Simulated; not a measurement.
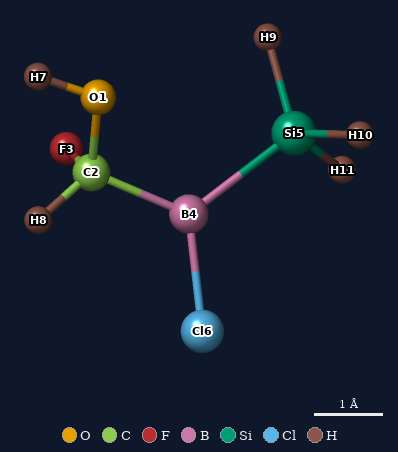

Starting structure of CH5BClFOSi. A ball-and-stick model, seen at a tilt.

The start comes from PBE-D4/def2-SVP.

Computed with RKS PBE0-D4/def2-TZVP.

Input file:
```yaml
crystal:
  periodic: [false, false, false]
  atoms:
    - {symbol: O, position_ang: [0.257458, -1.647146, -0.811869]}
    - {symbol: C, position_ang: [-0.418836, -0.508571, -1.197081]}
    - {symbol: F, position_ang: [-1.781017, -0.544557, -0.765047]}
    - {symbol: B, position_ang: [0.122737, 0.743146, -0.370921]}
    - {symbol: Si, position_ang: [0.411659, 0.607313, 1.629789]}
    - {symbol: Cl, position_ang: [0.392950, 2.261718, -1.212266]}
    - {symbol: H, position_ang: [0.004835, -2.385650, -1.399304]}
    - {symbol: H, position_ang: [-0.467783, -0.386590, -2.305836]}
    - {symbol: H, position_ang: [-0.095559, -0.674753, 2.226112]}
    - {symbol: H, position_ang: [1.892722, 0.710047, 1.903222]}
    - {symbol: H, position_ang: [-0.253766, 1.768141, 2.323802]}
basis:
  gaussian: {orbitals: def2-TZVP}
hamiltonian: {xc: pbe0, dispersion: d4}
relax: {f_tol: 0.005, max_steps: 150}
```

Launched with:
```bash
dft run in.yaml --threads 4 --pin off --events-out ev --progress --plain --max-ram 10444MiB
```

Q: Predict the outcome.

A: The largest moves after the best rigid fit, 0.30 Å, are those of H10 and H11. Largest moves by element: H 0.30 Å, Cl 0.18 Å, F 0.17 Å, B 0.10 Å, O 0.07 Å, Si 0.03 Å. Near-neighbour distances that change, for instance: C2–F3 1.430 → 1.404 Å, C2–H8 1.117 → 1.097 Å, Si5–H10 1.510 → 1.490 Å, Si5–H9 1.502 → 1.484 Å. Among the angles between lasting bonds that change: F3–C2–B4 100.8° → 104.7°. After 24 geometry steps the energy has fallen by 0.047 eV. The largest force component goes from 0.65 to 0.0033 eV/Å. The forces were under the threshold at step 13 (counted from 0), but the run went on from there.

Final geometry:

```xyz
11

O     0.3105   -1.6015   -0.8045
C    -0.4305   -0.5093   -1.1888
F    -1.7801   -0.6920   -0.8491
B     0.0348    0.7540   -0.3355
Si    0.4003    0.6232    1.6464
Cl    0.2219    2.2665   -1.1754
H     0.1586   -2.3322   -1.4124
H    -0.4256   -0.3676   -2.2765
H    -0.3140   -0.5148    2.2772
H     1.8680    0.4261    1.8135
H     0.0213    1.8907    2.3258
```

The end point in the same view:

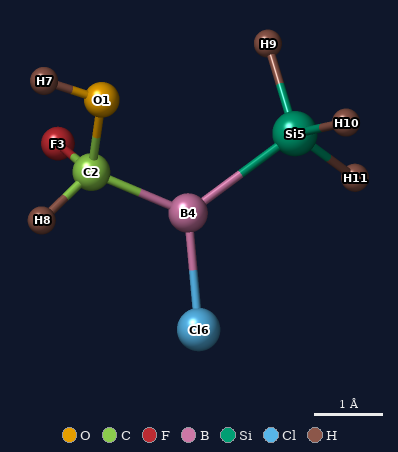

Cost: the PBE0-D4/def2-TZVP relaxation behind this (11 atoms in its input) took 2.3 min (wall time) on 4 threads of Arm Neoverse V1. The host was shared, so the time is rough. The program was a development build.
